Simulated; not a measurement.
# Residual resistivity of an alloy: Pt(111) with 4 layers of random Pt-Rh, 2x2, part 2 of 2

Aim: the residual resistivity of a random alloy, from Pt(111) with 4 layers of random Pt-Rh, 2x2 and longer regions.

unnamed code; plane-wave DFT, PBE, PAW files; ballistic transport by layer matching (Landauer), zero bias; PAW set soft_1.

So far. Step 3 (With 8 alloy layers): Over the solved energies the transmission per spin lies between 4.99 and 5.80, out of 6.71 channels of the lead on average (up to 7.04).

### Step 4. With 12 alloy layers

System of this step: Pt(111) with 12 layers of random Pt-Rh, 2x2. The cell holds 72 atoms: 66 Pt and 6 Rh. Its edges and angles: a = 5.546 Å, b = 5.546 Å, c = 40.757 Å, α = 90.0°, β = 90.0°, γ = 120.0°. It derives from Pt. Regions: lead, 24 atoms (24 Pt); scattering region, 48 atoms (42 Pt and 6 Rh). The structure is stacked along c, and the current runs across the ab planes.

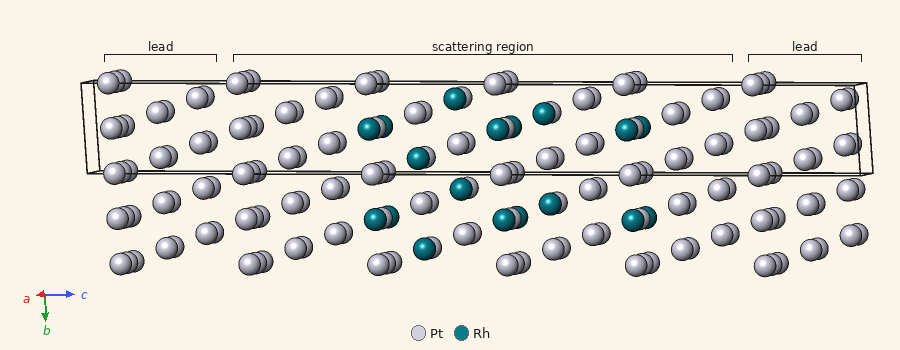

The cell of this step (platinum light grey, rhodium blue). 1×2×1 cells are drawn. Some periodic images of atoms are drawn too.

input.yaml reads:

```yaml
crystal:
  lattice:
    - [5.5462627489, 0.0, 0.0]
    - [-2.7731313745, 4.8032044366, 0.0]
    - [0.0, 0.0, 40.7565411427]
  atoms:
    - { symbol: Pt, position: [0.0, 0.0, 0.0277777778] }
    - { symbol: Pt, position: [0.0, 0.5, 0.0277777778] }
    - { symbol: Pt, position: [0.5, 0.0, 0.0277777778] }
    - { symbol: Pt, position: [0.5, 0.5, 0.0277777778] }
    - { symbol: Pt, position: [0.1666666667, 0.3333333333, 0.0833333333] }
    - { symbol: Pt, position: [0.1666666667, 0.8333333333, 0.0833333333] }
    - { symbol: Pt, position: [0.6666666667, 0.3333333333, 0.0833333333] }
    - { symbol: Pt, position: [0.6666666667, 0.8333333333, 0.0833333333] }
    - { symbol: Pt, position: [0.3333333333, 0.1666666667, 0.1388888889] }
    - { symbol: Pt, position: [0.3333333333, 0.6666666667, 0.1388888889] }
    - { symbol: Pt, position: [0.8333333333, 0.1666666667, 0.1388888889] }
    - { symbol: Pt, position: [0.8333333333, 0.6666666667, 0.1388888889] }
    - { symbol: Pt, position: [0.0, 0.0, 0.1944444444] }
    - { symbol: Pt, position: [0.0, 0.5, 0.1944444444] }
    - { symbol: Pt, position: [0.5, 0.0, 0.1944444444] }
    - { symbol: Pt, position: [0.5, 0.5, 0.1944444444] }
    - { symbol: Pt, position: [0.1666666667, 0.3333333333, 0.25] }
    - { symbol: Pt, position: [0.1666666667, 0.8333333333, 0.25] }
    - { symbol: Pt, position: [0.6666666667, 0.3333333333, 0.25] }
    - { symbol: Pt, position: [0.6666666667, 0.8333333333, 0.25] }
    - { symbol: Pt, position: [0.3333333333, 0.1666666667, 0.3055555556] }
    - { symbol: Pt, position: [0.3333333333, 0.6666666667, 0.3055555556] }
    - { symbol: Pt, position: [0.8333333333, 0.1666666667, 0.3055555556] }
    - { symbol: Pt, position: [0.8333333333, 0.6666666667, 0.3055555556] }
    - { symbol: Pt, position: [0.0, 0.0, 0.3611111111] }
    - { symbol: Rh, position: [0.0, 0.5, 0.3611111111] }
    - { symbol: Pt, position: [0.5, 0.0, 0.3611111111] }
    - { symbol: Pt, position: [0.5, 0.5, 0.3611111111] }
    - { symbol: Pt, position: [0.1666666667, 0.3333333333, 0.4166666667] }
    - { symbol: Pt, position: [0.1666666667, 0.8333333333, 0.4166666667] }
    - { symbol: Pt, position: [0.6666666667, 0.3333333333, 0.4166666667] }
    - { symbol: Rh, position: [0.6666666667, 0.8333333333, 0.4166666667] }
    - { symbol: Pt, position: [0.3333333333, 0.1666666667, 0.4722222222] }
    - { symbol: Pt, position: [0.3333333333, 0.6666666667, 0.4722222222] }
    - { symbol: Rh, position: [0.8333333333, 0.1666666667, 0.4722222222] }
    - { symbol: Pt, position: [0.8333333333, 0.6666666667, 0.4722222222] }
    - { symbol: Pt, position: [0.0, 0.0, 0.5277777778] }
    - { symbol: Rh, position: [0.0, 0.5, 0.5277777778] }
    - { symbol: Pt, position: [0.5, 0.0, 0.5277777778] }
    - { symbol: Pt, position: [0.5, 0.5, 0.5277777778] }
    - { symbol: Pt, position: [0.1666666667, 0.3333333333, 0.5833333333] }
    - { symbol: Pt, position: [0.1666666667, 0.8333333333, 0.5833333333] }
    - { symbol: Rh, position: [0.6666666667, 0.3333333333, 0.5833333333] }
    - { symbol: Pt, position: [0.6666666667, 0.8333333333, 0.5833333333] }
    - { symbol: Pt, position: [0.3333333333, 0.1666666667, 0.6388888889] }
    - { symbol: Pt, position: [0.3333333333, 0.6666666667, 0.6388888889] }
    - { symbol: Pt, position: [0.8333333333, 0.1666666667, 0.6388888889] }
    - { symbol: Pt, position: [0.8333333333, 0.6666666667, 0.6388888889] }
    - { symbol: Pt, position: [0.0, 0.0, 0.6944444444] }
    - { symbol: Rh, position: [0.0, 0.5, 0.6944444444] }
    - { symbol: Pt, position: [0.5, 0.0, 0.6944444444] }
    - { symbol: Pt, position: [0.5, 0.5, 0.6944444444] }
    - { symbol: Pt, position: [0.1666666667, 0.3333333333, 0.75] }
    - { symbol: Pt, position: [0.1666666667, 0.8333333333, 0.75] }
    - { symbol: Pt, position: [0.6666666667, 0.3333333333, 0.75] }
    - { symbol: Pt, position: [0.6666666667, 0.8333333333, 0.75] }
    - { symbol: Pt, position: [0.3333333333, 0.1666666667, 0.8055555556] }
    - { symbol: Pt, position: [0.3333333333, 0.6666666667, 0.8055555556] }
    - { symbol: Pt, position: [0.8333333333, 0.1666666667, 0.8055555556] }
    - { symbol: Pt, position: [0.8333333333, 0.6666666667, 0.8055555556] }
    - { symbol: Pt, position: [0.0, 0.0, 0.8611111111] }
    - { symbol: Pt, position: [0.0, 0.5, 0.8611111111] }
    - { symbol: Pt, position: [0.5, 0.0, 0.8611111111] }
    - { symbol: Pt, position: [0.5, 0.5, 0.8611111111] }
    - { symbol: Pt, position: [0.1666666667, 0.3333333333, 0.9166666667] }
    - { symbol: Pt, position: [0.1666666667, 0.8333333333, 0.9166666667] }
    - { symbol: Pt, position: [0.6666666667, 0.3333333333, 0.9166666667] }
    - { symbol: Pt, position: [0.6666666667, 0.8333333333, 0.9166666667] }
    - { symbol: Pt, position: [0.3333333333, 0.1666666667, 0.9722222222] }
    - { symbol: Pt, position: [0.3333333333, 0.6666666667, 0.9722222222] }
    - { symbol: Pt, position: [0.8333333333, 0.1666666667, 0.9722222222] }
    - { symbol: Pt, position: [0.8333333333, 0.6666666667, 0.9722222222] }
kpoints:
  mp_grid: { grid: [5, 5, 1] }
hamiltonian:
  xc: pbe
  pseudopotentials: { kind: paw, paw: { folder: soft_1 } }
scf:
  occupations: { method: fermi_dirac, width: 0.1 }
output:
  transmission:
    leads: [[0, 4]]
    kmesh: [10, 10]
    e_range: [-0.05, 0.05]
    de: 0.05
  write_potential: true
  write_density: true
  volumetric_format: npy
```

Launch:

```
$ dft run input.yaml --threads 4 --pin off --max-ram 15360MiB --backend cpu --events-out ev --progress --plain --runs-dir out
```

Numbers of over 12 decimals in the logs are rounded to 6 here.

Output:

```text
[...]
Crystal: 72 atoms, lattice volume = 1085.747 Å³
Basis set: ecut = 420 eV, 21305 PW (Γ)
Bands: 774, of which v1, the nominal top of the filled ones, is band 645 counted from 1 (644 counted from 0)
Symmetry: 1 space group operations
[...]
k-points: 13 of 25 (time reversal used)
[...]
SCF iter   1: F=—  HF=-865076.571693 eV  |F-HF|=—  |Δ(HF+E_count)|=         —  Δρ=9.50e-2  dr2=1.16e3  ethr=3.10e-3  ⟨swp⟩=4.8  Hψ=30422  notcnv=0  defer=371
[...]
SCF iter  11: F=-865049.175118 eV  HF=-865049.175118 eV  |F-HF|=1.59e-8  |Δ(HF+E_count)|=   1.98e-9  Δρ=4.09e-7  dr2=1.65e-8  ethr=2.55e-12  ⟨swp⟩=1.0  Hψ=26319  notcnv=0
SCF 1 converged in 11 iterations: F = -865049.175118 eV  dr2 = 1.65e-8
[...]
transmission: 381 of 3796 steps passed
transmission: 761 of 3796 steps passed
[...]
transmission: 3796 of 3796 steps passed
SCF converged after 11 iterations
Free energy (F): -865049.175118 eV
[...]
Internal energy: -865045.087792 eV  (E = F + TS)
E sigma→0 (E₀):  -865047.131455 eV
Entropy (-TS):   -4.087326 eV (-56.768 meV/atom)
Fermi energy:    23.133968 eV
[...]
--- Band table (eV; the first three rows and the last of 13) ---
  k-point 0: bands = [... 641 lower, 23.3573, 23.3586, 23.3669, 23.3733, 23.3969, 23.3993, 23.4067, 23.4197, ... 125 higher]
  k-point 1: bands = [... 641 lower, 23.1483, 23.1577, 23.1656, 23.1795, 23.1900, 23.2003, 23.2060, 23.2225, ... 125 higher]
  k-point 2: bands = [... 641 lower, 23.0760, 23.0953, 23.1310, 23.1673, 23.1997, 23.2202, 23.2385, 23.2510, ... 125 higher]
  k-point 12: bands = [... 641 lower, 23.0280, 23.0529, 23.0782, 23.0953, 23.1396, 23.1486, 23.1591, 23.1758, ... 125 higher]
--- Transmission ---
  basis      : 241 plane waves across, 73 finite elements along
  points     : 52, standing for a mesh of 10 x 10
[...]
channels       : 6.890000e0 a spin
[...]
junction   : crystal 0 to crystal 0, 1.57 to 40.06 Å
    transmission   : 4.936561e0 a spin
[...]
```

The job ended after 28 min (4 threads of Arm Neoverse V1, shared host; peak memory 8.5 GiB).

This step gave:

```yaml
free_energy: -865049.1751 eV
energy_at_zero_smearing: -865047.1315 eV
fermi_energy: 23.13 eV
transmission_per_spin_nearest_the_fermi_level: 4.937
step_of_the_lead_s_potential: 0.4 meV
```

Per spin. The transmission, zone mean by energy, zero at the Fermi level:

```
energy (eV)  transmission, zone mean
    -0.0500                     5.33
     0.0000                     4.94
     0.0500                     4.52
```

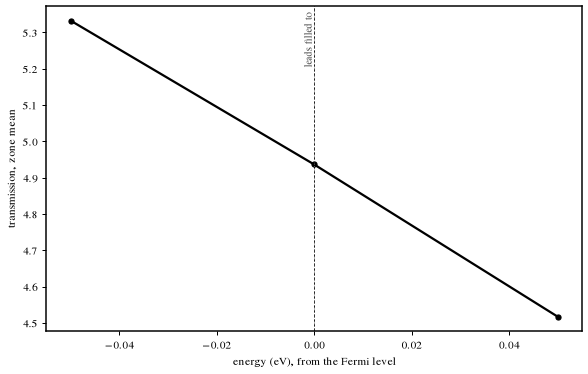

Transmission, zone mean against energy.

Over the solved energies the transmission per spin lies between 4.52 and 5.33, out of 6.71 channels of the lead on average (up to 7.04).

### Step 5. Resistance against length

This step: plane-wave DFT, PBE, PAW files; ballistic transport by layer matching (Landauer), zero bias; residual resistivity from the slope of the area resistance, atoms on the host's lattice; PAW set soft_1.

Numbers from this step:

- resistivity: 4.601 µΩ cm
- intercept: 0.05478 fΩ m²
- scatter about the fit: 0.007951 fΩ m²

Resistance, by row:

```
run  length (Å)      T  channels N  RA (fΩ m²)
 n4       9.057  5.625       6.753      0.1021
 n8       18.11   5.38       6.713      0.1269
n12       27.17  4.929       6.713      0.1854
```

Area resistance against length of the alloy:

```
length of the alloy (Å)  area resistance (fΩ m²)
                   9.06                    0.102
                  18.11                    0.127
                  27.17                    0.185
```

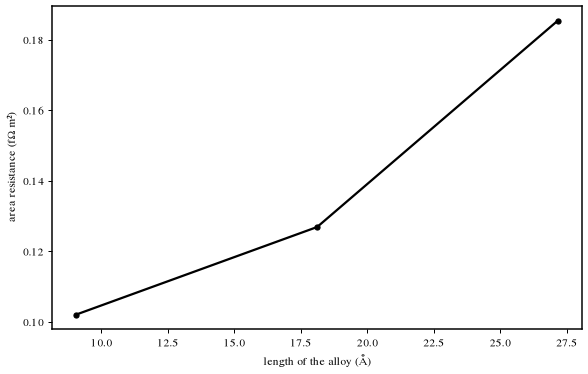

Area resistance against length of the alloy.

The area resistance goes from 0.10 to 0.19 fΩ m² between 9.1 and 27.2 Å, a slope of 4.6 µΩ cm.

By hand from the end points: (0.1854 − 0.1021) fΩ m² / (27.17 − 9.06) Å = 4.6 µΩ cm, since 1 fΩ m² per Å is 1000 µΩ cm.

### Step 6. Results

```
resistivity from the slope  : 4.60 µΩ cm
area resistance over 9.06 Å : 0.102 fΩ m²
area resistance over 18.1 Å : 0.127 fΩ m²
area resistance over 27.2 Å : 0.185 fΩ m²
```

What this shows: The slope gives 4.6 µΩ cm. The points scatter by 0.0080 fΩ m² about the line, with one random draw a length in a 2x2 cell, so the slope is a rough value. Read with a model of isotropic scattering on a spherical Fermi surface and the lead's 2.0×10¹⁵ S/m², this slope means a mean free path near 93 Å; over these lengths the model's slope is 1.12 times its bulk resistivity, which would be 4.1 µΩ cm. The draw over the shortest length came out nearly ordered, with 8 symmetry operations, so that point is a poor sample of a random alloy. The atoms sit on the host's lattice, so scattering by size misfit is left out. Spin-orbit coupling is left out, which matters for Pt.

[Logs are printed without paths, hosts, clocks, repeated set-up lines and the standing remarks that a program may print on its own settings, such as how far it seeks lower states.]

[Hosts, paths, dates, database ids (printed as entryN), source tags and the programs' standing remarks are cut or masked in the printed files.]
